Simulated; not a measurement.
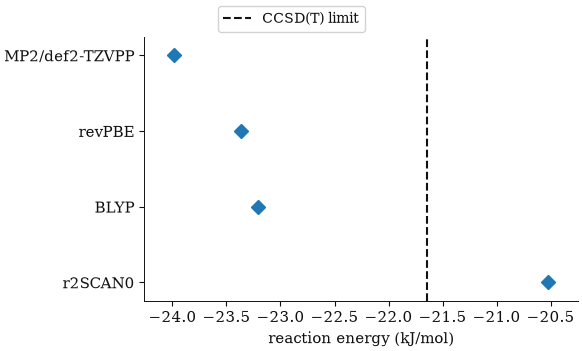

Electronic reaction energy of CH₇BN₂ (CB(N)N) + CH₄BClFGa (FC[B](Cl)[GaH2]) → CH₇BGaN (C[B](N)[GaH2]) + CH₄BClFN (NB(Cl)CF) (SMILES in brackets) at several levels (functionals in def2-TZVPP unless a basis is named), isolated molecules at PBE0-D4 triple-zeta geometries, minima by their frequencies, no zero-point or thermal terms. The line is frozen-core CCSD(T) at the basis limit (MP2 extrapolated from triple and quadruple zeta, plus CCSD(T) less MP2 in a smaller set). The distance of MP2/def2-TZVPP to the limit includes basis error.

### What range do the values span, the line included?

From −24.0 kJ/mol (MP2/def2-TZVPP) to −20.5 kJ/mol (r2SCAN0).

### What do zero-point energy and temperature add?

Zero-point change 3.9 kJ/mol; at 298.15 K and 1 bar the CCSD(T) limit plus thermal terms gives an enthalpy of reaction of −19.1 and a free energy of −17.9 kJ/mol (harmonic PBE0-D4 modes, ideal gas).

Known limits of this run: no scalar relativity up to krypton; outer-core shells are correlated without core-valence functions, which makes the correlated values less sure; one conformer of each flexible molecule.
